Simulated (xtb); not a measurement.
# Geometry relaxation of C$_{4}$H$_{5}$Si (charge −1) (part 1 of 3)

- system: C$_{4}$H$_{5}$Si, charge −1, SMILES C=CC#C[SiH2-]
- method: GFN2-xTB (xtb 6.7.1 later snapshot)

The atoms were displaced at random from an optimised geometry.

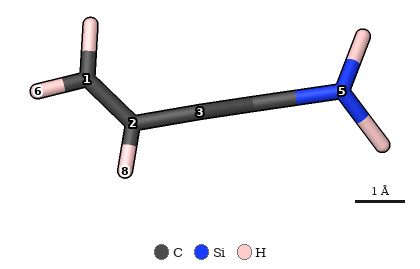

The input geometry (stick view, seen at a tilt; atoms are numbered from 1 in the order of the input).

Input file (struc.xyz):
```
10

C     -1.448330    -1.714120     0.838090
C     -0.448520    -1.433710     0.015560
C      0.236420    -0.208200    -0.047060
C      0.519720     0.843920    -0.485510
Si     1.596330     2.400220    -0.410200
H     -1.761960    -2.722630     1.047720
H     -2.167800    -1.001840     1.350380
H      0.204370    -2.170500    -0.286530
H      0.754260     3.535690    -0.420810
H      2.496760     2.542520    -1.541690
```

Machine: 1 thread of Arm Neoverse V2, 24 GiB of memory available, shared host.

Command:
```bash
xtb struc.xyz -c -1 -o tight --parallel 1 | tee struc.out
```

What the program printed:
```
* xtb version 6.7.1
   ID    Z sym.   atoms
    1    6 C      1-4
    2   14 Si     5
    3    1 H      6-10

           -------------------------------------------------
          |                Calculation Setup                |
           -------------------------------------------------

          program call               : xtb struc.xyz -c -1 -o tight --parallel 1
          coordinate file            : struc.xyz
          omp threads                :                     1

           -------------------------------------------------
          |                 G F N 2 - x T B                 |
           -------------------------------------------------

      * Hamiltonian:
        H0-scaling (s, p, d)           1.850000    2.230000    2.230000
        zeta-weighting                 0.500000
      * Dispersion:
        s8                             2.700000
        a1                             0.520000
        a2                             5.000000
        s9                             5.000000
      * Repulsion:
        kExp                           1.500000    1.000000
        rExp                           1.000000
      * Coulomb:
        alpha                          2.000000
        third order                    shell-resolved
        anisotropic                    true
        a3                             3.000000
        a5                             4.000000
        cn-shift                       1.200000
        cn-exp                         4.000000
        max-rad                        5.000000

          ...................................................
          :                      SETUP                      :
          :.................................................:
          :  # basis functions                  31          :
          :  # atomic orbitals                  30          :
          :  # shells                           16          :
          :  # electrons                        26          :
          :  max. iterations                   250          :
          :  Hamiltonian                  GFN2-xTB          :
          :  restarted?                      false          :
          :  GBSA solvation                  false          :
          :  PC potential                    false          :
          :  electronic temp.          300.0000000     K    :
          :  accuracy                    1.0000000          :
          :  -> integral cutoff          0.2500000E+02      :
          :  -> integral neglect         0.1000000E-07      :
          :  -> SCF convergence          0.1000000E-05 Eh   :
          :  -> wf. convergence          0.1000000E-03 e    :
          :  Broyden damping             0.4000000          :
          :  net charge                         -1          :
          :  unpaired electrons                  0          :
          ...................................................

 iter      E             dE          RMSdq      gap      omega  full diag
   1    -13.0454666 -0.130455E+02  0.780E+00    2.43       0.0  T
   2    -12.7723823  0.273084E+00  0.652E+00    1.00       1.0  T
   3    -13.0394559 -0.267074E+00  0.521E+00    2.41       1.0  T
   4    -13.1299113 -0.904554E-01  0.289E+00    1.55       1.0  T
   5    -13.1308134 -0.902082E-03  0.272E+00    1.53       1.0  T
   6    -13.1340561 -0.324274E-02  0.241E+00    1.49       1.0  T
   7    -13.1450198 -0.109637E-01  0.552E-01    1.23       1.0  T
   8    -13.1458589 -0.839083E-03  0.254E-01    1.20       1.0  T
   9    -13.1458814 -0.225644E-04  0.105E-01    1.17       1.0  T
  10    -13.1458402  0.412612E-04  0.164E-01    1.17       1.0  T
  11    -13.1459124 -0.722509E-04  0.373E-02    1.18       1.0  T
  12    -13.1459157 -0.323454E-05  0.112E-02    1.18       2.8  T
  13    -13.1459160 -0.295225E-06  0.295E-03    1.18      10.7  T
  14    -13.1459160 -0.218693E-07  0.116E-03    1.18      27.4  T
  15    -13.1459160 -0.342936E-08  0.255E-04    1.18     124.0  T
  16    -13.1459160 -0.166635E-09  0.330E-05    1.18     959.3  T

   *** convergence criteria satisfied after 16 iterations ***

         #    Occupation            Energy/Eh            Energy/eV
      -------------------------------------------------------------
         1        2.0000           -0.4401619             -11.9774
       ...           ...                  ...                  ...
         7        2.0000           -0.2678793              -7.2894
         8        2.0000           -0.2516528              -6.8478
         9        2.0000           -0.2259985              -6.1497
        10        2.0000           -0.2011207              -5.4728
        11        2.0000           -0.1926884              -5.2433
        12        2.0000           -0.1893073              -5.1513
        13        2.0000           -0.0837211              -2.2782 (HOMO)
        14                         -0.0401796              -1.0933 (LUMO)
        15                          0.0321419               0.8746
        16                          0.0487667               1.3270
        17                          0.0962268               2.6185
        18                          0.1021507               2.7797
       ...                                ...                  ...
        30                          1.6448557              44.7588
      -------------------------------------------------------------
                  HL-Gap            0.0435416 Eh            1.1848 eV
             Fermi-level           -0.0619504 Eh           -1.6858 eV

 SCC (total)                   0 d,  0 h,  0 min,  0.005 sec
 SCC setup                      ...        0 min,  0.000 sec (  1.266%)
 Dispersion                     ...        0 min,  0.000 sec (  0.851%)
 classical contributions        ...        0 min,  0.000 sec (  0.131%)
 integral evaluation            ...        0 min,  0.001 sec ( 11.326%)
 iterations                     ...        0 min,  0.003 sec ( 63.090%)
 molecular gradient             ...        0 min,  0.001 sec ( 21.962%)
 printout                       ...        0 min,  0.000 sec (  1.162%)

         :::::::::::::::::::::::::::::::::::::::::::::::::::::
         ::                     SUMMARY                     ::
         :::::::::::::::::::::::::::::::::::::::::::::::::::::
         :: total energy             -12.840612433453 Eh    ::
         :: gradient norm              0.227285264284 Eh/a0 ::
         :: HOMO-LUMO gap              1.184826051090 eV    ::
         ::.................................................::
         :: SCC energy               -13.145926422367 Eh    ::
         :: -> isotropic ES            0.102530590611 Eh    ::
         :: -> anisotropic ES          0.012692371924 Eh    ::
         :: -> anisotropic XC          0.009370326843 Eh    ::
         :: -> dispersion             -0.007307419588 Eh    ::
         :: repulsion energy           0.305313988914 Eh    ::
         :: add. restraining           0.000000000000 Eh    ::
         :: total charge              -1.000000000000 e     ::
         :::::::::::::::::::::::::::::::::::::::::::::::::::::

      -----------------------------------------------------------
     |                   =====================                   |
     |                        A N C O P T                        |
     |                   =====================                   |
     |               Approximate Normal Coordinate               |
     |                Rational Function Optimizer                |
      -----------------------------------------------------------

          ...................................................
          :                      SETUP                      :
          :.................................................:
          :   optimization level             tight          :
          :   max. optcycles                   200          :
          :   ANC micro-cycles                  20          :
          :   degrees of freedom                24          :
          :.................................................:
          :   RF solver                   davidson          :
          :   write xtbopt.log                true          :
          :   linear?                        false          :
          :   energy convergence         0.1000000E-05 Eh   :
          :   grad. convergence          0.8000000E-03 Eh/α :
          :   maximum RF displ.          1.0000000          :
          :   Hlow (freq-cutoff)         0.1000000E-01      :
          :   Hmax (freq-cutoff)         5.0000000          :
          :   S6 in model hess.         20.0000000          :
          ...................................................

generating ANC from exact Hessian ...
Using Lindh-Hessian (1995)
 Shifting diagonal of input Hessian by    1.0060085752702940E-002
 Lowest  eigenvalues of input Hessian
    0.010000    0.000000    0.000000    0.000000    0.000000    0.000000
    0.000000    0.010088    0.014459    0.017834    0.025609    0.032065
    0.034896    0.042582    0.066744    0.080213    0.125641    0.137199
 Highest eigenvalues
    0.704980    0.888215    1.054076    1.454109    1.932910    2.552988

........................................................................
.............................. CYCLE    1 ..............................
........................................................................

 iter      E             dE          RMSdq      gap      omega  full diag
   1    -13.1459160 -0.131459E+02  0.893E-06    1.18       0.0  T
   2    -13.1459160  0.547118E-12  0.114E-05    1.18    2784.0  T
   3    -13.1459160 -0.680345E-12  0.472E-06    1.18    6695.5  T
     SCC iter.                  ...        0 min,  0.001 sec
     gradient                   ...        0 min,  0.001 sec
 * total energy  :   -12.8406124 Eh     change       -0.1072920E-11 Eh
   gradient norm :     0.2272851 Eh/α   predicted     0.0000000E+00 (-100.00%)
   displ. norm   :     0.3180407 α      lambda       -0.3832072E-01
   maximum displ.:     0.1951242 α      in ANC's #13, #4, #19, ...

........................................................................
.............................. CYCLE    2 ..............................
........................................................................

 iter      E             dE          RMSdq      gap      omega  full diag
   1    -13.1121286 -0.131121E+02  0.132E+00    1.23       0.0  T
   2    -13.1013718  0.107568E-01  0.135E+00    1.49       1.0  T
   3    -13.1133441 -0.119723E-01  0.867E-01    1.24       1.0  T
   4    -13.1161827 -0.283854E-02  0.175E-01    1.28       1.0  T
   5    -13.1163870 -0.204276E-03  0.721E-02    1.29       1.0  T
   6    -13.1164022 -0.152099E-04  0.466E-02    1.28       1.0  T
   7    -13.1164075 -0.528578E-05  0.164E-02    1.29       1.9  T
   8    -13.1164080 -0.587306E-06  0.780E-03    1.29       4.1  T
   9    -13.1164081 -0.772239E-07  0.411E-03    1.29       7.7  T
  10    -13.1164082 -0.467026E-07  0.114E-03    1.29      27.7  T
  11    -13.1164082 -0.710585E-09  0.263E-04    1.29     120.5  T
  12    -13.1164082  0.203812E-09  0.296E-04    1.29     106.8  T
     SCC iter.                  ...        0 min,  0.002 sec
     gradient                   ...        0 min,  0.001 sec
 * total energy  :   -12.8636157 Eh     change       -0.2300327E-01 Eh
   gradient norm :     0.0514915 Eh/α   predicted    -0.2109843E-01 (  -8.28%)
   displ. norm   :     0.2455457 α      lambda       -0.5638646E-02
   maximum displ.:     0.1442400 α      in ANC's #4, #3, #5, ...

........................................................................
.............................. CYCLE    3 ..............................
........................................................................

 iter      E             dE          RMSdq      gap      omega  full diag
   1    -13.1176907 -0.131177E+02  0.510E-01    1.30       0.0  T
   2    -13.1160790  0.161170E-02  0.554E-01    1.39       1.0  T
   3    -13.1178532 -0.177427E-02  0.349E-01    1.31       1.0  T
   4    -13.1182238 -0.370539E-03  0.140E-01    1.32       1.0  T
   5    -13.1182706 -0.468307E-04  0.895E-02    1.32       1.0  T
   6    -13.1183006 -0.299354E-04  0.516E-02    1.32       1.0  T
   7    -13.1183072 -0.668694E-05  0.158E-02    1.33       2.0  T
   8    -13.1183083 -0.108672E-05  0.654E-03    1.33       4.8  T
   9    -13.1183084 -0.708378E-07  0.169E-03    1.33      18.7  T
  10    -13.1183084 -0.422180E-08  0.651E-04    1.33      48.6  T
  11    -13.1183084 -0.538211E-09  0.244E-04    1.33     129.4  T
     SCC iter.                  ...        0 min,  0.002 sec
     gradient                   ...        0 min,  0.001 sec
 * total energy  :   -12.8668100 Eh     change       -0.3194267E-02 Eh
   gradient norm :     0.0196310 Eh/α   predicted    -0.2989311E-02 (  -6.42%)
   displ. norm   :     0.1456408 α      lambda       -0.1155158E-02
   maximum displ.:     0.0762946 α      in ANC's #3, #4, #9, ...

........................................................................
.............................. CYCLE    4 ..............................
........................................................................

 iter      E             dE          RMSdq      gap      omega  full diag
   1    -13.1207415 -0.131207E+02  0.255E-01    1.34       0.0  T
   2    -13.1206138  0.127719E-03  0.219E-01    1.32       1.0  T
   3    -13.1206428 -0.290126E-04  0.178E-01    1.35       1.0  T
   4    -13.1207708 -0.128040E-03  0.734E-02    1.33       1.0  T
   5    -13.1207980 -0.271284E-04  0.294E-02    1.33       1.1  T
   6    -13.1208002 -0.222424E-05  0.117E-02    1.33       2.7  T
   7    -13.1208005 -0.342544E-06  0.442E-03    1.33       7.2  T
   8    -13.1208006 -0.866226E-07  0.154E-03    1.33      20.5  T
   9    -13.1208006 -0.621596E-08  0.977E-04    1.33      32.4  T
  10    -13.1208006 -0.927077E-09  0.621E-04    1.33      51.0  T
     SCC iter.                  ...        0 min,  0.002 sec
     gradient                   ...        0 min,  0.001 sec
 * total energy  :   -12.8675841 Eh     change       -0.7741666E-03 Eh
   gradient norm :     0.0160869 Eh/α   predicted    -0.5898310E-03 ( -23.81%)
   displ. norm   :     0.1215838 α      lambda       -0.6171191E-03
   maximum displ.:     0.0783384 α      in ANC's #3, #4, #1, ...

........................................................................
.............................. CYCLE    5 ..............................
........................................................................
```

The xtb run behind this (10 atoms in its input) took 0.07 s of wall time on one thread of Arm Neoverse V2. The machine was shared, so the time is rough.
